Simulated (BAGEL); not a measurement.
**HF/6-31G(d) (density fitting with qzvpp-jkfit, spherical functions) run of CuOH (SMILES [Cu]O)**

Aim: the vertical ionisation energy of CuOH at HF/6-31G* (density fitting with qzvpp-jkfit, spherical functions), from 2 runs. 

Program for the calculation: BAGEL 1.2.2.

6 further runs of the same task are left out: 4 that didn't finish, 2 set aside as unsound or not needed.

## 1. The structure to begin with

The species is CuOH (3 atoms), meant as a singlet with charge 0. SMILES: `[Cu]O`. Geometry: relaxed at PBE0-D4/def2-TZVP.

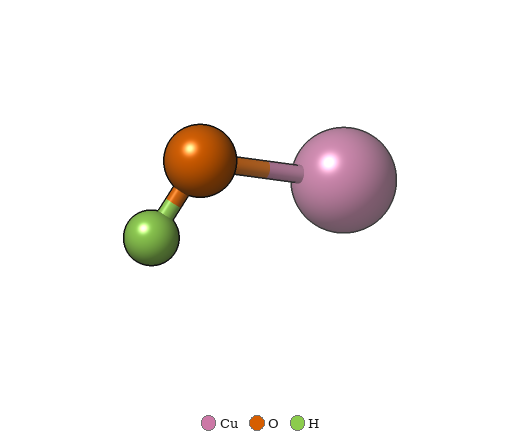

Viewed from a chosen angle; copper pink, oxygen orange, hydrogen green.

## 2. The energy at HF/6-31G(d) (density fitting with qzvpp-jkfit, spherical functions)

calc.json reads:

```json
{ "bagel" : [

{
  "title" : "molecule",
  "basis" : "6-31gs.json",
  "df_basis" : "qzvpp-jkfit",
  "angstrom" : true,
  "geometry" : [
    { "atom" : "Cu", "xyz" : [      -1.152790,       0.285260,      -0.596950 ] },
    { "atom" : "O", "xyz" : [       0.412870,       0.307820,       0.260030 ] },
    { "atom" : "H", "xyz" : [       0.739920,      -0.593080,       0.336920 ] }
  ]
},

{
  "title" : "hf"
},

{
  "title" : "print",
  "file" : "orbitals.molden",
  "orbitals" : true
}

]}
```

The basis set 6-31G* is read from a file made from the Basis Set Exchange's data (not shown).

Command:

```bash
$ BAGEL_NUM_THREADS=1 BAGEL calc.json > calc.out
```

Log:

```text
* using 1 threads per process

  ===============================================================
  ===============================================================

  *** Geometry ***

  { "atom" : "Cu", "xyz" : [     -2.178457,      0.539063,     -1.128072 ] },
  { "atom" : "O", "xyz" : [      0.780211,      0.581695,      0.491385 ] },
  { "atom" : "H", "xyz" : [      1.398246,     -1.120759,      0.636687 ] },

  Number of auxiliary basis functions:      359

  Since a DF basis is specified, we compute 2- and 3-index integrals:
    o Being stored without compression. Storage requirement is 0.007 GB

  Number of basis functions:       50
  Number of electrons      :       38

    * METHOD: MOLECULE                             0.15

  *** RHF ***

  === Nuclear Repulsion ===
    79.8942252565

      * DIIS with orbital gradients will be used.

  === RHF iteration (6-31gs.json) ===
      0      -1713.53104144          0.05419103           0.03
      1      -1713.17783026          0.07453542           0.02
      2      -1714.01291028          0.00783236           0.02
      3      -1714.02331400          0.00321198           0.02
      4      -1714.02586582          0.00077265           0.02
      5      -1714.02653307          0.00044188           0.03
      6      -1714.02675175          0.00025458           0.02
      7      -1714.02684962          0.00018503           0.02
      8      -1714.02692017          0.00004692           0.02
      9      -1714.02692358          0.00002563           0.02
     10      -1714.02692441          0.00000714           0.03
     11      -1714.02692444          0.00000273           0.03
     12      -1714.02692444          0.00000178           0.03
     13      -1714.02692444          0.00000081           0.03
     14      -1714.02692444          0.00000048           0.03
     15      -1714.02692444          0.00000023           0.02
     16      -1714.02692444          0.00000012           0.03
     17      -1714.02692444          0.00000008           0.02
     18      -1714.02692444          0.00000006           0.02
     19      -1714.02692444          0.00000003           0.02
     20      -1714.02692444          0.00000002           0.03
     21      -1714.02692444          0.00000001           0.02
    * SCF iteration converged.

    * Permanent dipole moment:
           (    1.763694,     0.492459,     1.018044) a.u.

    * METHOD: HF                                   0.72

    * METHOD: PRINT                                0.01

  ===============================================================
```

Run time: 1.4 s. Hardware: 1 thread of AMD EPYC 7R43 (Zen 3), shared host; peak memory 0.081 GiB.

## 3. The doublet cation

calc.json reads:

```json
{ "bagel": [

{
  "title": "molecule",
  "basis": "6-31gs.json",
  "df_basis": "qzvpp-jkfit",
  "angstrom": true,
  "geometry": [
    { "atom": "Cu", "xyz": [      -1.152790,       0.285260,      -0.596950 ] },
    { "atom": "O", "xyz": [       0.412870,       0.307820,       0.260030 ] },
    { "atom": "H", "xyz": [       0.739920,      -0.593080,       0.336920 ] }
  ]
},

{
  "title": "uhf",
  "charge": 1,
  "nopen": 1
},

{
  "title": "print",
  "file": "orbitals.molden",
  "orbitals": true
}

]}
```

The basis set 6-31G* is read from a file made from the Basis Set Exchange's data (not shown).

Command:

```bash
$ BAGEL_NUM_THREADS=1 BAGEL calc.json > calc.out
```

Log:

```text
* using 1 threads per process

  ===============================================================
  ===============================================================

  *** Geometry ***

  { "atom" : "Cu", "xyz" : [     -2.178457,      0.539063,     -1.128072 ] },
  { "atom" : "O", "xyz" : [      0.780211,      0.581695,      0.491385 ] },
  { "atom" : "H", "xyz" : [      1.398246,     -1.120759,      0.636687 ] },

  Number of auxiliary basis functions:      359

  Since a DF basis is specified, we compute 2- and 3-index integrals:
    o Being stored without compression. Storage requirement is 0.007 GB

  Number of basis functions:       50
  Number of electrons      :       38

    * METHOD: MOLECULE                             0.13

  *** Open-shell HF ***

  === Nuclear Repulsion ===
    79.8942252565

      * DIIS with orbital gradients will be used.

  === UHF iteration (6-31gs.json) ===
      0      -1713.43963070          0.09116538           0.04
      1      -1713.35417260          0.10943645           0.04
      2      -1713.39885516          0.10022714           0.05
      3      -1713.76826697          0.00314516           0.05
      4      -1713.76980220          0.00185350           0.05
      5      -1713.77045999          0.00110681           0.05
      6      -1713.77104444          0.00061931           0.04
      7      -1713.77133508          0.00025787           0.04
      8      -1713.77138394          0.00012871           0.05
      9      -1713.77139546          0.00005561           0.05
     10      -1713.77139719          0.00002873           0.05
     11      -1713.77139789          0.00002092           0.05
     12      -1713.77139818          0.00000420           0.05
     13      -1713.77139840          0.00000212           0.04
     14      -1713.77139858          0.00000132           0.04
     15      -1713.77139876          0.00000104           0.04
     16      -1713.77139896          0.00000080           0.04
     17      -1713.77139909          0.00000044           0.04
     18      -1713.77139913          0.00000052           0.05
     19      -1713.77139919          0.00000030           0.05
     20      -1713.77139919          0.00000015           0.04
     21      -1713.77139919          0.00000008           0.04
     22      -1713.77139919          0.00000003           0.04
     23      -1713.77139919          0.00000003           0.05
     24      -1713.77139919          0.00000002           0.05
     25      -1713.77139919          0.00000001           0.04
    * SCF iteration converged.

    * S^2 (UHF) is 0.7614

    * Permanent dipole moment:
           (    0.286296,     0.702868,     0.235503) a.u.

    * METHOD: UHF                                  1.31

    * METHOD: PRINT                                0.01

  ===============================================================
```

Wall time 1.9 s (1 thread of AMD EPYC 7R43 (Zen 3), shared host); peak memory 0.081 GiB.

## 4. Results

Level: HF/6-31G* (density fitting with qzvpp-jkfit, spherical functions).

```
                                          quantity           value
                        singlet CuOH: total energy  -1714.02692 Eh
                       singlet CuOH: dipole moment          5.33 D
                         singlet CuOH: HOMO energy        -9.15 eV
                         singlet CuOH: LUMO energy         0.49 eV
                       singlet CuOH: HOMO–LUMO gap         9.65 eV
                      doublet cation: total energy  -1713.77140 Eh
                              doublet cation: ⟨S²⟩           0.761
vertical ionisation energy (to the doublet cation)        6.953 eV
```

What this shows: Removing an electron at fixed nuclei costs 6.95 eV (160 kcal/mol). The negative HOMO energy of the first species, 9.15 eV, lies 2.20 eV above that difference.
